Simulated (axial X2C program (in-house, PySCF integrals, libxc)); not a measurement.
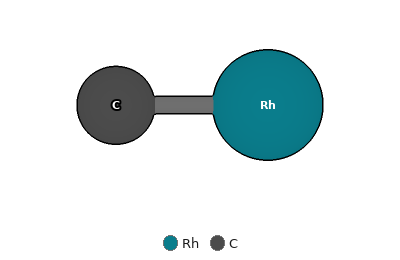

The molecule at the reference distance of 1.602 Å.

# Relativistic diatomic calculation, with input and output: RhC⁻

System: RhC⁻, single determinant with M_S = 0 and |Λ| = 0.
Method: PBE0, spin-free X2C-1e, Rh dyall-acv3z, C dyall-av3z (cores contracted) (axial X2C program (in-house, PySCF integrals, libxc)).

### The input
```
{"zs": [45, 6], "q": -1, "bas": ["dyall-acv3z", "dyall-av3z"], "levels": ["PBE0", "HF", "TPSS"], "cc": true, "r0": 1.77, "thr": -2.0, "nmax": 90, "npts": 10, "nst": 2, "ntry": 6}
```

The line is the task of a batch: nuclear charges, charge, bases, the levels to run, a first guess of the distance and further settings. This report covers PBE0 without spin-orbit coupling. The log is that of the reference distance 1.602 Å, started from orbitals converged before.

The run was one of a batch that the task file lists, launched with:
```bash
python <driver script> task.json out
```

### The program's output
```
spin-free X2C-1e  PBE0
basis functions 217  fitting functions 1023  grid points 5073
iter        total energy     max residual
   1      -4821.418438746     7.67e-05
   2      -4821.418438786     3.93e-05
   3      -4821.418438806     4.42e-05
   4      -4821.418438813     4.71e-05
   5      -4821.418438833     2.28e-05
   6      -4821.418438836     1.30e-05
converged
one-electron -6833.62214018  Coulomb 2068.06543516  exact exchange -35.64245091  xc functional -109.40645328  nuclear repulsion 89.18717038
```

### The points of the curve

| R (Å) | E (hartree) | dipole (D; origin at the first atom, positive when the second is positive) | highest filled (eV) | lowest empty (eV) |
| --- | --- | --- | --- | --- |
| 1.506 | −4821.408732 | 0.95 | 0.42 | 1.87 |
| 1.554 | −4821.416304 | 0.49 | 0.39 | 1.87 |
| 1.602 | −4821.418439 | 0.05 | 0.37 | 1.87 |
| 1.658 | −4821.415598 | −0.45 | 0.34 | 1.87 |
| 1.714 | −4821.408464 | −0.92 | 0.32 | 1.87 |

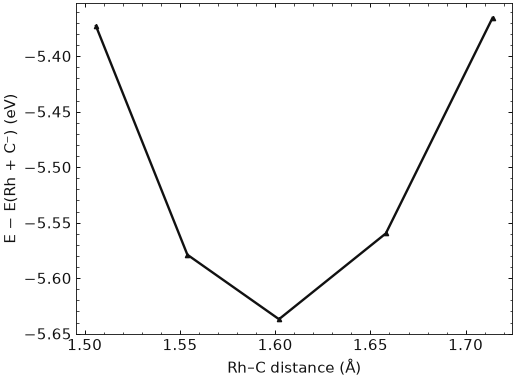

Energy at 5 bond lengths, for one set of occupations held fixed; the line joins the points. A polynomial of degree 3 through 5 points gives rₑ = 1.600 Å, ωₑ = 1130 cm⁻¹ and Bₑ = 0.6128 cm⁻¹. The minimum lies 5.64 eV below Rh + C⁻, each computed as one determinant at the same level.

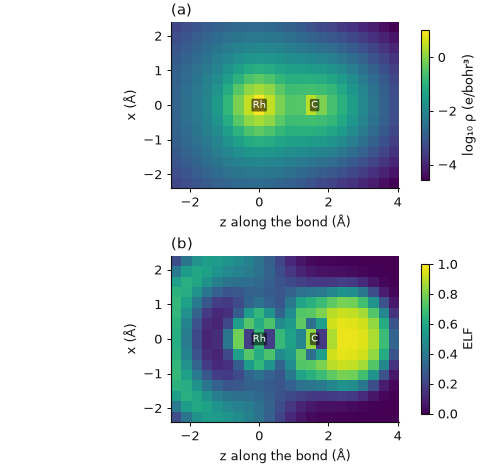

(a) electron density on a logarithmic scale; (b) electron localisation function, in a plane that holds the axis, at 1.60 Å, on points 0.3 Å apart (one half computed, the other mirrored); the structure near the nuclei is finer than these points.

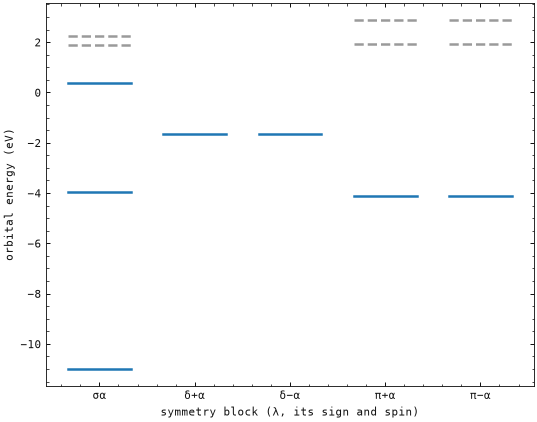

Orbital energies near the frontier at 1.60 Å, filled (solid) and empty (dashed); a label such as π−α means λ = −1 and α spin, and the β levels equal the α ones. The highest filled orbital (σα; 48 % Rh s, 28 % C p) lies at 0.37 eV, the lowest empty one (σα; 98 % Rh p) at 1.87 eV. A filled level above zero is held only by the finite basis .

### Summary

- outcome: converged; a filled level lies above zero
- bond length rₑ: 1.600 Å
- ωₑ: 1130 cm⁻¹
- energy at the minimum: −4821.41844 hartree
- depth below the fragments: 5.64 eV
- hardware: 1 thread of AMD EPYC (Zen 3), 24 GiB of memory available, shared host
- wall time: 8 s
- peak memory: 0.87 GiB

### Remarks

The highest filled level (PBE0, up to 0.42 eV) lies above zero. That is common for anions, where the functional's self-interaction leaves the outer electrons unbound; only the finite basis holds them, so such levels depend on it. Limits: 5 of the 10 points asked for were kept.
